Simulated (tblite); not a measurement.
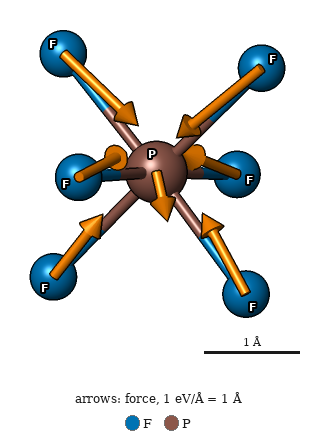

Starting geometry of PF6 (charge −1) with the computed forces as orange arrows. Style: ball-and-stick. Shown face on.

Theory: tblite, GFN2-xTB geometry optimisation, gas phase. 

Question: Is this structure relaxed? If not, where do the atoms go?

Answer: It isn't relaxed: the largest force vector, on an F atom, is 1.27 eV/Å. The atoms end up moving mostly along the starting forces (cosine between the two patterns 0.95). After 11 geometry steps the energy has fallen by 3.92 kcal/mol. The largest moves after the best rigid fit, 0.064 Å, are those of F atoms. Largest moves by element: F 0.064 Å, P 0.019 Å. Some distances before and after: F–P 1.683 → 1.629 Å. Among the angles between lasting bonds that change: F–P–F 177.0° → 180.0°. The run took 0.04 s on 1 thread of Arm Neoverse V1, on a shared host.
